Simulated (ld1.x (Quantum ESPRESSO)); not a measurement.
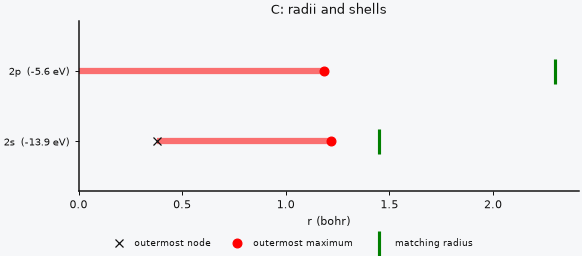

**Figure 1.** Outer shells of the all-electron reference atom: each bar runs from the outermost node (or the nucleus) to the outermost maximum of u(r); the tick is the radius chosen for the pseudo-wave. Shells without a tick have no pseudo-wave of their own. Levels, nodes and maxima are from ld1.x, non-relativistic.

- Radii against the shells: 2s: 1.45 bohr, outside the maximum; 2p: 2.30 bohr, outside the maximum. The d channel couldn't be tested for ghost states or cutoffs, since the overlap operator isn't positive definite there.

# Run report: C, pseudopotential generation (part 1 of 2)

- system: carbon (C, Z = 6), core [He], reference valence 2s1.5 2p2.5, valence charge 4.
- method: ultrasoft potential, LDA (PZ), non-relativistic, made with ld1.x (Quantum ESPRESSO) 7.5

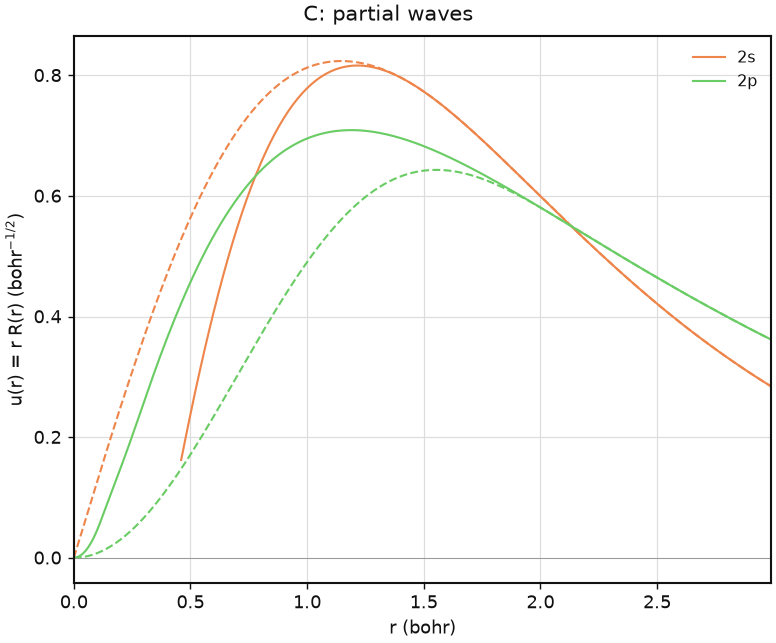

**Figure 2.** Pseudo-waves (dashed) against the all-electron radial functions (solid). The innermost oscillations of some all-electron curves aren't drawn. Reference configuration 2s1.5 2p2.5.

- Matching radii: 2s at 1.45 bohr; 2p at 2.30 bohr. The curves merge smoothly, so the plot gives these only roughly.
- Nodes of the pseudo-waves: 2s has no node; 2p has no node. The potential isn't sound: its overlap operator has a negative eigenvalue, -1.2.

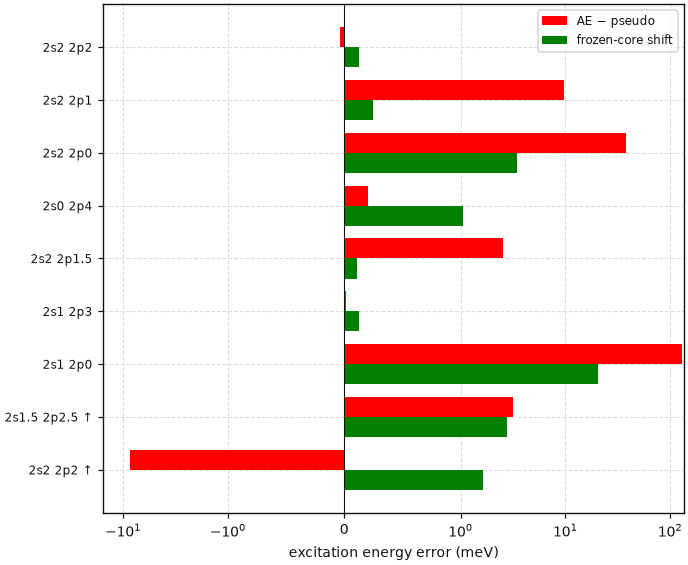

**Figure 3.** Errors, all-electron minus pseudo, of the energies of valence configurations relative to the unpolarised reference 2s1.5 2p2.5. An arrow marks spin-polarised runs filled by Hund’s rule. The frozen-core shift is the all-electron excitation energy with the core held at its reference shape less the relaxed one.

- Worst configuration: 2s1 2p0 (charge +3): the error is +128 meV on an all-electron energy of +79.09 eV relative to the reference, or 0.16 %.
- Errors in meV: 2s2 2p2: 0.0; 2s2 2p1: +9.6; 2s2 2p0: +38; 2s0 2p4: +0.2; 2s2 2p1.5: +2.5; 2s1 2p3: 0.0; 2s1 2p0: +128; 2s1.5 2p2.5 ↑: +3.2; 2s2 2p2 ↑: -8.6.

Input and output of the run follow.

### Input file
```
 &input
   title='C', zed=6., rel=0, dft='PZ', iswitch=3,
   config='[He] 2s1.5 2p2.5 3d-2',
   nld=3, rlderiv=2.50, eminld=-3.0, emaxld=5.0, deld=0.02
 /
 &inputp
   pseudotype=3, tm=.true., lloc=-1, rcloc=1.10,
   nlcc=.true.,
   which_augfun='PSQ', rmatch_augfun_nc=.true.,
   file_pseudopw='C.UPF', file_wfcaegen='ae.wfc', file_wfcncgen='nc.wfc', file_beta='beta', file_chi='chi', file_wfcusgen='us.wfc'
 /
6
2S  1  0   1.50   0.00  1.05  1.45  0.0
2S  1  0   0.00   4.35  1.05  1.45  0.0
2P  2  1   2.50   0.00  1.85  2.30  0.0
2P  2  1   0.00   2.10  1.85  2.30  0.0
3D  3  2  -2.00   0.40  1.90  2.25  0.0
3D  3  2  -2.00   0.85  1.90  2.25  0.0
 &test
   configts(1)='2s1.5 2p2.5'
 /
```

### Input of the test run
```
 &input
   title='C', zed=6., rel=0, dft='PZ', iswitch=2,
   config='[He] 2s1.5 2p2.5 3d-2'
 /
 &test
   file_pseudo='C.UPF', nconf=10,
   configts(1)='2s1.5 2p2.5',
   configts(2)='2s2 2p2',
   configts(3)='2s2 2p1',
   configts(4)='2s2 2p0',
   configts(5)='2s0 2p4',
   configts(6)='2s2 2p1.5',
   configts(7)='2s1 2p3',
   configts(8)='2s1 2p0',
   configts(9)='2s1.5 2p2.5', lsdts(9)=1,
   configts(10)='2s2 2p2', lsdts(10)=1
 /
```

Launched with:
```bash
ld1.x < C.in > C.out
```

### Log
```
     Program LD1 v.7.5
     --------------------------- All-electron run ----------------------------

     C

     atomic number is  6.00
     dft =PZ   lsd =0 sic =0 latt =0  beta=0.20 tr2=1.0E-14
     Exchange-correlation= PZ
                           (   1   1   0   0   0   0   0)
     mesh =1073 r(mesh) = 100.30751 a.u. xmin = -7.00 dx = 0.01250
     1 Ry =  13.60569312 eV

     n l     nl                  e(Ry)          e(Ha)          e(eV)
     1 0     1S 1( 2.00)       -19.9271        -9.9635      -271.1216
     2 0     2S 1( 1.50)        -1.0185        -0.5093       -13.8579
     2 1     2P 1( 2.50)        -0.4139        -0.2069        -5.6311

     final scf error:  3.3E-15 reached in  26 iterations

     Etot =     -74.546520 Ry,     -37.273260 Ha,   -1014.257079 eV

     Ekin =      74.075396 Ry,      37.037698 Ha,    1007.847105 eV
     Encl =    -174.323553 Ry,     -87.161776 Ha,   -2371.792762 eV
     Eh   =      35.108464 Ry,      17.554232 Ha,     477.674989 eV
     Exc  =      -9.406828 Ry,      -4.703414 Ha,    -127.986410 eV

     normalization and overlap integrals

     s(1S/1S) =  1.000000  <r> =   0.2727  <r2> =    0.1008  r(max) =   0.1752
     s(2S/2S) =  1.000000  <r> =   1.5803  <r2> =    3.0279  r(max) =   1.2162
     s(2P/2P) =  1.000000  <r> =   1.7833  <r2> =    4.1670  r(max) =   1.1862

     ------------------------ End of All-electron run ------------------------

     --------------------- Generating US pseudopotential ---------------------

      Generating local potential from pseudized AE potential:
      Matching radius rcloc =   1.1000

      Local pseudo, rcloc= 1.087 Estimated cut-off energy=    20.18 Ry

      Computing core charge for nlcc:

       r > 0.51 : true rho core
       r < 0.51 : rho core = a sin(br)/r    a=   4.67  b=   5.07

      Integrated core pseudo-charge :   0.67
      Wfc-us  2S rcutus= 1.467  Estimated cut-off energy=    21.48 Ry
      Wfc-us  2S rcutus= 1.467  Estimated cut-off energy=    43.62 Ry
      Wfc-us  2P rcutus= 2.301  Estimated cut-off energy=    14.95 Ry
      Wfc-us  2P rcutus= 2.301  Estimated cut-off energy=    13.15 Ry
      Wfc-us  3D rcutus= 2.244  Estimated cut-off energy=    20.57 Ry
      Wfc-us  3D rcutus= 2.244  Estimated cut-off energy=    21.05 Ry

     Q pseudized with Bessel functions
     Expected ecutrho=     242.7539 due to l1=  0   l2=  2

     ------------------- End of pseudopotential generation -------------------

     --------------------------- All-electron run ----------------------------

     C

     atomic number is  6.00
     dft =PZ   lsd =0 sic =0 latt =0  beta=0.20 tr2=1.0E-14
     Exchange-correlation= PZ
                           (   1   1   0   0   0   0   0)
     mesh =1073 r(mesh) = 100.30751 a.u. xmin = -7.00 dx = 0.01250
     1 Ry =  13.60569312 eV

     n l     nl                  e(Ry)          e(Ha)          e(eV)
     1 0     1S 1( 2.00)       -19.9271        -9.9635      -271.1216
     2 0     2S 1( 1.50)        -1.0185        -0.5093       -13.8579
     2 1     2P 1( 2.50)        -0.4139        -0.2069        -5.6311

     final scf error:  3.3E-15 reached in  26 iterations

     Etot =     -74.546520 Ry,     -37.273260 Ha,   -1014.257079 eV

     Ekin =      74.075396 Ry,      37.037698 Ha,    1007.847105 eV
     Encl =    -174.323553 Ry,     -87.161776 Ha,   -2371.792762 eV
     Eh   =      35.108464 Ry,      17.554232 Ha,     477.674989 eV
     Exc  =      -9.406828 Ry,      -4.703414 Ha,    -127.986410 eV

     normalization and overlap integrals

     s(1S/1S) =  1.000000  <r> =   0.2727  <r2> =    0.1008  r(max) =   0.1752
     s(2S/2S) =  1.000000  <r> =   1.5803  <r2> =    3.0279  r(max) =   1.2162
     s(2P/2P) =  1.000000  <r> =   1.7833  <r2> =    4.1670  r(max) =   1.1862

     ------------------------ End of All-electron run ------------------------

     Computing logarithmic derivative in   2.49555
     Computing logarithmic derivative in   2.49555
     Computing the partial wave expansion
     R is outside the sphere for l=    0 j= 0.00
     R is outside the sphere for l=    0 j= 0.00
     R is outside the sphere for l=    1 j= 0.00
     R is outside the sphere for l=    1 j= 0.00
     R is outside the sphere for l=    2 j= 0.00
     R is outside the sphere for l=    2 j= 0.00

     ---------------------- Testing the pseudopotential ----------------------

     C

     atomic number is  6.00   valence charge is  4.00
     dft =PZ   lsd =0 sic =0 latt =0  beta=0.20 tr2=1.0E-14
     mesh =1073 r(mesh) = 100.30751 xmin = -7.00 dx = 0.01250

     n l     nl             e AE (Ry)        e PS (Ry)    De AE-PS (Ry)
     1 0     2S   1( 1.50)       -1.01854       -1.01854        0.00000
     2 1     2P   1( 2.50)       -0.41388       -0.41388        0.00000

     eps = 1.1E-19  iter =  1

     Etot =     -74.546520 Ry,     -37.273260 Ha,   -1014.257079 eV
     Etotps =   -11.392183 Ry,      -5.696092 Ha,    -154.998551 eV

     Ekin =       4.292894 Ry,       2.146447 Ha,      58.407801 eV
     Encl =     -23.629286 Ry,     -11.814643 Ha,    -321.492814 eV
     Ehrt =       8.643831 Ry,       4.321916 Ha,     117.605314 eV
     Ecxc =      -3.887149 Ry,      -1.943575 Ha,     -52.887362 eV
     (Ecc =      -0.945244 Ry,      -0.472622 Ha,     -12.860700 eV)
     Epseu=       3.187527 Ry,       1.593763 Ha,      43.368510 eV

     ---------------------- End of pseudopotential test ----------------------
```

### Output of the test run (extracts)
```
     ---------------------- Testing the pseudopotential ----------------------

     C

     atomic number is  6.00   valence charge is  4.00
     dft =PZ   lsd =0 sic =0 latt =0  beta=0.20 tr2=1.0E-14
     mesh =1073 r(mesh) = 100.30751 xmin = -7.00 dx = 0.01250

     n l     nl             e AE (Ry)        e PS (Ry)    De AE-PS (Ry)
     1 0     2S   1( 1.50)       -1.01854       -1.01854        0.00000
     2 1     2P   1( 2.50)       -0.41388       -0.41388        0.00000

     eps = 9.7E-20  iter =  1

     Etot =     -74.546520 Ry,     -37.273260 Ha,   -1014.257079 eV
     Etotps =   -11.392183 Ry,      -5.696092 Ha,    -154.998551 eV

     Ekin =       4.292894 Ry,       2.146447 Ha,      58.407801 eV
     Encl =     -23.629286 Ry,     -11.814643 Ha,    -321.492814 eV
     Ehrt =       8.643831 Ry,       4.321916 Ha,     117.605314 eV
     Ecxc =      -3.887149 Ry,      -1.943575 Ha,     -52.887362 eV
     (Ecc =      -0.945244 Ry,      -0.472622 Ha,     -12.860700 eV)
     Epseu=       3.187527 Ry,       1.593763 Ha,      43.368510 eV

     ---------------------- End of pseudopotential test ----------------------

     ---------------------- Testing the pseudopotential ----------------------

     C

     atomic number is  6.00   valence charge is  4.00
     dft =PZ   lsd =0 sic =0 latt =0  beta=0.20 tr2=1.0E-14
     mesh =1073 r(mesh) = 100.30751 xmin = -7.00 dx = 0.01250

     n l     nl             e AE (Ry)        e PS (Ry)    De AE-PS (Ry)
     1 0     2S   1( 2.00)       -1.00195       -1.00182       -0.00013
     2 1     2P   1( 2.00)       -0.39860       -0.39847       -0.00012

     eps = 2.2E-16  iter =  7

     Etot =     -74.848524 Ry,     -37.424262 Ha,   -1018.366055 eV
     Etotps =   -11.694185 Ry,      -5.847093 Ha,    -159.107493 eV
     dEtot_ae =      -0.302004 Ry
     dEtot_ps =      -0.302002 Ry,   Delta E=      -0.000003 Ry

     Ekin =       4.213174 Ry,       2.106587 Ha,      57.323155 eV
     Encl =     -23.665424 Ry,     -11.832712 Ha,    -321.984498 eV
     Ehrt =       8.718200 Ry,       4.359100 Ha,     118.617149 eV
     Ecxc =      -3.900765 Ry,      -1.950382 Ha,     -53.072608 eV
     (Ecc =      -0.945244 Ry,      -0.472622 Ha,     -12.860700 eV)
     Epseu=       2.940630 Ry,       1.470315 Ha,      40.009309 eV

     ---------------------- End of pseudopotential test ----------------------

     ---------------------- Testing the pseudopotential ----------------------

     C

     atomic number is  6.00   valence charge is  4.00
     dft =PZ   lsd =0 sic =0 latt =0  beta=0.20 tr2=1.0E-14
     mesh =1073 r(mesh) = 100.30751 xmin = -7.00 dx = 0.01250

     n l     nl             e AE (Ry)        e PS (Ry)    De AE-PS (Ry)
     1 0     2S   1( 2.00)       -1.88106       -1.87970       -0.00137
     2 1     2P   1( 1.00)       -1.25871       -1.25729       -0.00143

     eps = 2.1E-17  iter =  7

     Etot =     -74.040663 Ry,     -37.020332 Ha,   -1007.374544 eV
     Etotps =   -10.887035 Ry,      -5.443518 Ha,    -148.125657 eV
     dEtot_ae =       0.505857 Ry
     dEtot_ps =       0.505148 Ry,   Delta E=       0.000709 Ry

     Ekin =       3.586124 Ry,       1.793062 Ha,      48.791702 eV
     Encl =     -19.260826 Ry,      -9.630413 Ha,    -262.056884 eV
     Ehrt =       5.506961 Ry,       2.753481 Ha,      74.926024 eV
     Ecxc =      -3.238168 Ry,      -1.619084 Ha,     -44.057523 eV
     (Ecc =      -0.945244 Ry,      -0.472622 Ha,     -12.860700 eV)
     Epseu=       2.518874 Ry,       1.259437 Ha,      34.271023 eV

     ---------------------- End of pseudopotential test ----------------------

     ---------------------- Testing the pseudopotential ----------------------

     C

     atomic number is  6.00   valence charge is  4.00
     dft =PZ   lsd =0 sic =0 latt =0  beta=0.20 tr2=1.0E-14
     mesh =1073 r(mesh) = 100.30751 xmin = -7.00 dx = 0.01250

     n l     nl             e AE (Ry)        e PS (Ry)    De AE-PS (Ry)
     1 0     2S   1( 2.00)       -2.95128       -2.94743       -0.00385
     2 1     2P   1( 0.00)       -2.34087       -2.33842       -0.00245

     eps = 5.5E-17  iter =  7

     Etot =     -72.257381 Ry,     -36.128691 Ha,    -983.111752 eV
     Etotps =    -9.105834 Ry,      -4.552917 Ha,    -123.891185 eV
     dEtot_ae =       2.289139 Ry
     dEtot_ps =       2.286349 Ry,   Delta E=       0.002790 Ry

     Ekin =       2.761882 Ry,       1.380941 Ha,      37.577323 eV
     Encl =     -13.414691 Ry,      -6.707345 Ha,    -182.516167 eV
     Ehrt =       2.630760 Ry,       1.315380 Ha,      35.793310 eV
     Ecxc =      -2.413294 Ry,      -1.206647 Ha,     -32.834533 eV
     (Ecc =      -0.945244 Ry,      -0.472622 Ha,     -12.860700 eV)
     Epseu=       1.329508 Ry,       0.664754 Ha,      18.088883 eV

     ---------------------- End of pseudopotential test ----------------------
```

(Continued in part 2.) Outcome of the run: generated, but the overlap operator is not positive, so unusable.

The calculation behind this took 2.1 s on one thread (processor not recorded).
